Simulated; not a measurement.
# CuCl: a phonon dispersion with imaginary modes

CuCl in the cubic space group Pm3̄m, a = 3.115 Å. Frequencies computed with PBEsol from force constants that density-functional perturbation theory gave on 4 × 4 × 4 wavevectors (a plane-wave cutoff of 420 eV and 16 × 16 × 16 k-points), at the computed lattice constants.

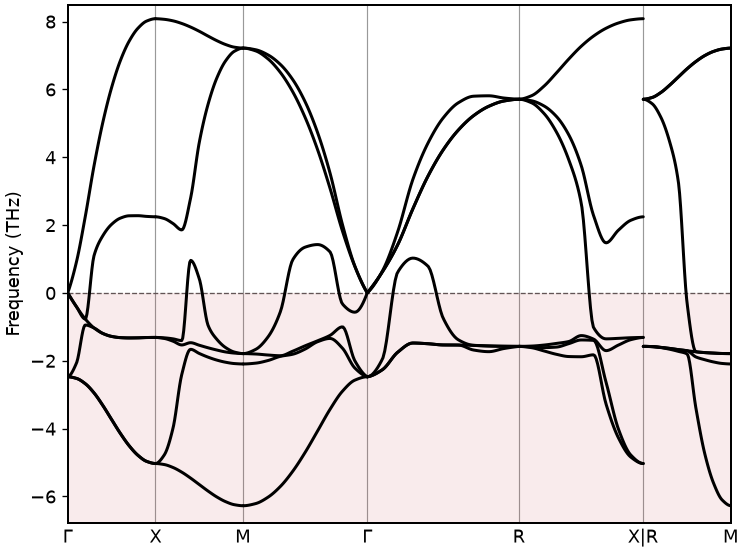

What lies below zero in the plot are imaginary frequencies. Five branches dip below zero; the softest mode has 6.27i THz, at M. A static lattice of this kind isn't a minimum of the energy with PBEsol: displacing the atoms along the softest mode lowers it. In it Cl has 100 % of the kinetic energy. Interpolated over the whole Brillouin zone, roughly 58 % of the modes are imaginary. Vibrations at finite temperature, which this calculation leaves out, can still hold such a structure together.

This is a hypothetical crystal: its structure was drawn up for calculations, not measured.

Run time: 7.9 min on 4 threads of Arm Neoverse V1, shared host (DFPT phonons, PBEsol, CuCl, 2 atoms, k-mesh 16×16×16, cutoff 420 eV, q-mesh 4×4×4).
